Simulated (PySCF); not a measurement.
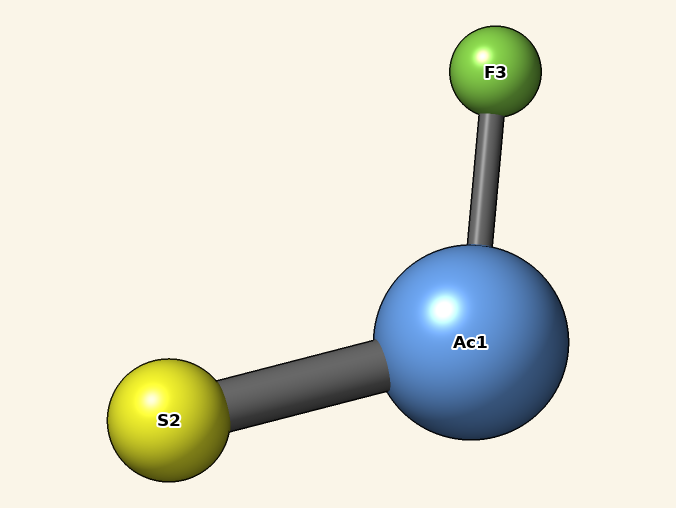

The thickness of each stick grows with its Mayer bond order. Charge 0, singlet. The geometry was computed by an optimisation with B3LYP/RSC97/def2-SVP with core potentials. Method: B3LYP/RSC97/def2-SVP, core potentials on Ac (PySCF 2.14.0).

List the Mayer bond orders of Ac1–S2, Ac1–F3.

```csv
bond,Mayer order,length (Å)
Ac1–S2,2.53,2.531
Ac1–F3,1.07,2.176
```

The search tried a few shapes and spins; others may lie lower.

Timing: the PySCF run behind this (3 atoms in its input) took 1.8 min of wall time on 4 threads of Arm Neoverse V1. The host was shared with other jobs.
